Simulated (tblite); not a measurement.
# C2H8AlAs (SMILES C=[CH][AlH2-][AsH3+]) at GFN2-xTB

What is the energy difference between two shapes of C2H8AlAs at GFN2-xTB? 

The results are computed with tblite 0.8.0.

7 further runs of the same task are left out: 7 set aside as unsound or not needed.

**1. The structure to begin with**

C2H8AlAs: 12 atoms, total charge 0, spin state singlet. As SMILES, `C=[CH][AlH2-][AsH3+]`. The shape comes from GFN2-xTB, which is rough for such elements, and wasn't checked as a minimum. This is one conformer, not always the lowest.

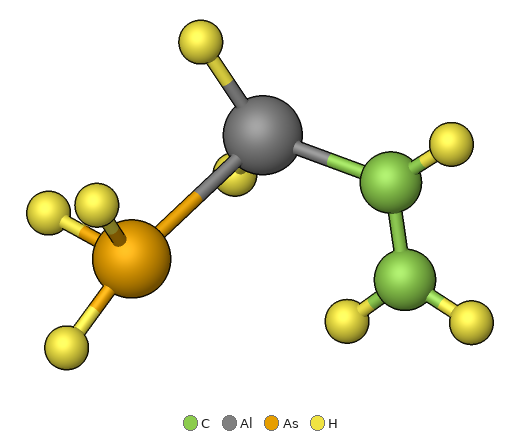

Viewed from a chosen angle; carbon green, aluminium grey, arsenic amber, hydrogen yellow.

**2. Energy and one-electron properties at GFN2-xTB**

start.xyz reads:

```xyz
12
start geometry
C     -1.650710     1.306630     0.095680
C     -0.605020     1.463580     0.912970
Al     0.289030    -0.283760     1.219660
As     0.891820    -1.012270    -1.243060
H     -1.854270     0.325110    -0.337840
H     -2.351520     2.086380    -0.176870
H     -0.454370     2.460150     1.328630
H     -0.620460    -1.549510     1.401020
H      1.785620    -0.462790     1.659410
H      2.271280    -0.491830    -1.455620
H      0.855140    -1.538040    -2.653520
H      1.443480    -2.303650    -0.750460
```

script.py reads:

```python
import json
import numpy as np
from tblite.interface import Calculator
from tblite.interface import symbols_to_numbers

symbols = list(map(str, np.loadtxt("start.xyz", skiprows=2, usecols=0, dtype=str, ndmin=1)))
numbers = np.array(symbols_to_numbers(symbols))
positions = np.loadtxt("start.xyz", skiprows=2, usecols=(1, 2, 3), ndmin=2) / 0.5291772

calculator = Calculator("GFN2-xTB", numbers, positions, charge=0, uhf=0)
calculator.add("bond-orders")
calculator.add("molecular-multipoles")
sp = calculator.singlepoint()

thr = 0.2
print(f"Total energy: {sp.get('energy') * 627.5095:.8f} kcal/mol")
eps = np.atleast_2d(sp.get("orbital-energies")) * 27.211386
occ = np.atleast_2d(sp.get("orbital-occupations"))
filled = occ.sum(axis=0) if eps.shape[0] == 1 else occ[0]
homo = np.nonzero(filled > 0.5)[0].max()
print(f"HOMO {eps[0, homo]:.4f} eV")
if homo + 1 < eps.shape[1]:
    print(f"LUMO {eps[0, homo + 1]:.4f} eV, gap {eps[0, homo + 1] - eps[0, homo]:.4f} eV")
mu = sp.get("dipole") * 2.541746
print(f"|mu|: {np.linalg.norm(mu):.4f} D, components " + " ".join(f"{c:.4f}" for c in mu))
q = sp.get("charges")
print("atom     charge    atomic energy/Eh")
for i, (s, e) in enumerate(zip(symbols, sp.get("energies"))):
    print(f"{s:<2}{i + 1:<3} {q[i]:9.4f} {e:14.6f}")
bo = sp.get("bond-orders")
bo = bo[..., 0] if bo.ndim == 3 else bo
print("Bond orders above {}:".format(thr))
for i in range(len(symbols)):
    for k in range(i):
        if bo[i, k] > thr:
            print(f"  {symbols[k]}{k + 1}-{symbols[i]}{i + 1}  {bo[i, k]:.3f}")
print("traceless quadrupole (xx xy yy xz yz zz, e bohr^2):", np.round(sp.get("quadrupole"), 4))
out = {k: np.asarray(sp.get(k)).tolist() for k in ("energy", "gradient", "charges", "dipole", "orbital-energies", "orbital-occupations", "bond-orders", "energies", "quadrupole")}
out.update(symbols=symbols, positions=(positions * 0.529177210903).tolist())
json.dump(out, open("results.json", "w"))
```

On the command line:

```console
$ python script.py
```

Standard output:

```text
------------------------------------------------------------
  cycle        total energy    energy error   density error
------------------------------------------------------------
      1     -11.62108530554  -1.1758778E+01   4.7869378E-01
      2     -11.70797522228  -8.6889917E-02   3.2920126E-01
      3     -11.70544625832   2.5289640E-03   2.0209967E-01
      4     -11.72146374369  -1.6017485E-02   9.5155210E-02
      5     -11.71608743077   5.3763129E-03   4.8794796E-02
      6     -11.73343485127  -1.7347421E-02   2.1470068E-02
      7     -11.73422656226  -7.9171099E-04   1.4108854E-02
      8     -11.73437540518  -1.4884292E-04   6.1010606E-03
      9     -11.73444329205  -6.7886873E-05   1.0726598E-03
     10     -11.73444376417  -4.7211633E-07   3.9552466E-04
     11     -11.73444395399  -1.8981528E-07   1.0368752E-04
     12     -11.73444396014  -6.1570891E-09   6.7330705E-05
     13     -11.73444395722   2.9205882E-09   4.9482671E-05
     14     -11.73444396081  -3.5881431E-09   1.5904078E-05
------------------------------------------------------------

 total:                                   0.007 sec
Total energy: -7363.47506263 kcal/mol
HOMO -10.1585 eV
LUMO -6.3442 eV, gap 3.8143 eV
|mu|: 2.0395 D, components 0.1552 0.3356 -2.0057
atom     charge    atomic energy/Eh
C 1     -0.0618      -2.129733
C 2     -0.1441      -2.109877
Al3      0.3460      -1.102832
As4      0.0782      -2.471528
H 5      0.0500      -0.489486
H 6      0.0350      -0.495050
H 7      0.0429      -0.491885
H 8     -0.1764      -0.525673
H 9     -0.1641      -0.521513
H 10    -0.0102      -0.469722
H 11     0.0112      -0.457993
H 12    -0.0066      -0.469150
Bond orders above 0.2:
  C1-C2  1.896
  C2-Al3  0.952
  Al3-As4  0.266
  C1-H5  0.925
  C1-H6  0.969
  C2-H7  0.935
  Al3-H8  0.845
  Al3-H9  0.839
  As4-H10  0.956
  As4-H11  0.911
  As4-H12  0.960
traceless quadrupole (xx xy yy xz yz zz, e bohr^2): [-1.6523 -4.8224 -0.3942 -3.1464  7.0335  2.0465]
```

Wall time 0.2 s (1 thread of AMD EPYC 7R43 (Zen 3), shared host).

Atomic charges (e):

| atom | Mulliken |
| --- | --- |
| C1 | -0.062 |
| C2 | -0.144 |
| Al3 | +0.346 |
| As4 | +0.078 |
| H5 | +0.050 |
| H6 | +0.035 |
| H7 | +0.043 |
| H8 | -0.176 |
| H9 | -0.164 |
| H10 | -0.010 |
| H11 | +0.011 |
| H12 | -0.007 |

**3. The distorted shape: the energy at GFN2-xTB**

xtb_job.py reads:

```python
import json
import numpy as np
from tblite.interface import Calculator

symbols = ["C", "C", "Al", "As", "H", "H", "H", "H", "H", "H", "H", "H"]
numbers = np.array([6, 6, 13, 33, 1, 1, 1, 1, 1, 1, 1, 1])
positions = np.array([  # bohr
    [-3.264009, 2.447120, -0.146800],
    [-0.991331, 2.659311, 1.851648],
    [0.399845, -0.654756, 2.458303],
    [1.674764, -1.603416, -1.919688],
    [-3.588305, 0.636694, -0.718073],
    [-4.292691, 3.607370, -0.235135],
    [-0.810313, 4.627811, 2.543158],
    [-0.919754, -2.843960, 2.492673],
    [3.530598, -1.039742, 3.150251],
    [4.529122, -0.865166, -2.804422],
    [1.434077, -3.026818, -4.754778],
    [2.318441, -3.959345, -1.190654],
])

xtb = Calculator("GFN2-xTB", numbers, positions, charge=0, uhf=0)
result = xtb.singlepoint()

print(f"Total energy: {result.get('energy') * 2625.4996:.8f} kJ/mol")
eps = np.atleast_2d(result.get("orbital-energies")) * 27.211386
occ = np.atleast_2d(result.get("orbital-occupations"))
filled = occ.sum(axis=0) if eps.shape[0] == 1 else occ[0]
homo = np.nonzero(filled > 0.5)[0].max()
print(f"HOMO {eps[0, homo]:.4f} eV")
if homo + 1 < eps.shape[1]:
    print(f"LUMO {eps[0, homo + 1]:.4f} eV, gap {eps[0, homo + 1] - eps[0, homo]:.4f} eV")
mu = result.get("dipole") * 2.541746
print(f"Dipole moment: {np.linalg.norm(mu):.4f} D, components " + " ".join(f"{c:.4f}" for c in mu))
q = result.get("charges")
print("Charges:", " ".join(f"{s}{i + 1}={c:+.4f}" for i, (s, c) in enumerate(zip(symbols, q))))
out = {k: np.asarray(result.get(k)).tolist() for k in ("energy", "gradient", "charges", "dipole", "orbital-energies", "orbital-occupations")}
out.update(symbols=symbols, positions=(positions * 0.529177210903).tolist())
json.dump(out, open("results.json", "w"))
```

On the command line:

```console
$ python xtb_job.py
```

Standard output:

```text
------------------------------------------------------------
  cycle        total energy    energy error   density error
------------------------------------------------------------
      1     -11.45579456185  -1.1696974E+01   4.9813363E-01
      2     -11.51131532738  -5.5520766E-02   3.6362714E-01
      3     -11.25523532957   2.5608000E-01   2.6175345E-01
      4     -11.22935844177   2.5876888E-02   2.0684609E-01
      5     -11.54829313084  -3.1893469E-01   9.2902671E-02
      6     -11.57133745432  -2.3044323E-02   3.0986812E-02
      7     -11.57196195473  -6.2450041E-04   2.3124769E-02
      8     -11.57222463431  -2.6267958E-04   1.0726740E-02
      9     -11.57235604224  -1.3140793E-04   4.8698124E-03
     10     -11.57236885212  -1.2809883E-05   1.5583386E-03
     11     -11.57236927309  -4.2096276E-07   1.2526938E-03
     12     -11.57237122964  -1.9565542E-06   1.7698351E-04
     13     -11.57237130909  -7.9454322E-08   7.6713292E-05
     14     -11.57237132095  -1.1855121E-08   2.7798941E-05
     15     -11.57237132112  -1.6697932E-10   1.0986005E-05
------------------------------------------------------------

 total:                                   0.008 sec
Total energy: -30383.25627464 kJ/mol
HOMO -10.5175 eV
LUMO -7.8156 eV, gap 2.7019 eV
Dipole moment: 1.5155 D, components -1.4778 0.3312 0.0560
Charges: C1=-0.1105 C2=-0.1491 Al3=+0.3432 As4=+0.0740 H5=+0.0659 H6=+0.0890 H7=+0.0520 H8=-0.1294 H9=-0.1986 H10=-0.0216 H11=-0.0360 H12=+0.0210
```

Run time: 0.18 s. Hardware: 1 thread of AMD EPYC 7R43 (Zen 3), shared host.

**4. Outcome**

At GFN2-xTB:

| quantity | value |
| --- | --- |
| first shape: total energy | -11.73444 Eh |
| first shape: dipole moment | 2.04 D |
| first shape: HOMO energy | -10.16 eV |
| first shape: LUMO energy | -6.34 eV |
| first shape: HOMO–LUMO gap | 3.81 eV |
| first shape: largest force on an atom | 0.015 eV/Å |
| distorted shape: total energy | -11.57237 Eh |
| distorted shape: dipole moment | 1.52 D |
| distorted shape: HOMO energy | -10.52 eV |
| distorted shape: LUMO energy | -7.82 eV |
| distorted shape: HOMO–LUMO gap | 2.70 eV |
| distorted shape: largest force on an atom | 23.968 eV/Å |
| energy change with the atoms displaced | 4.410 eV |

With the atoms displaced the energy rises by 4.41 eV (426 kJ/mol).
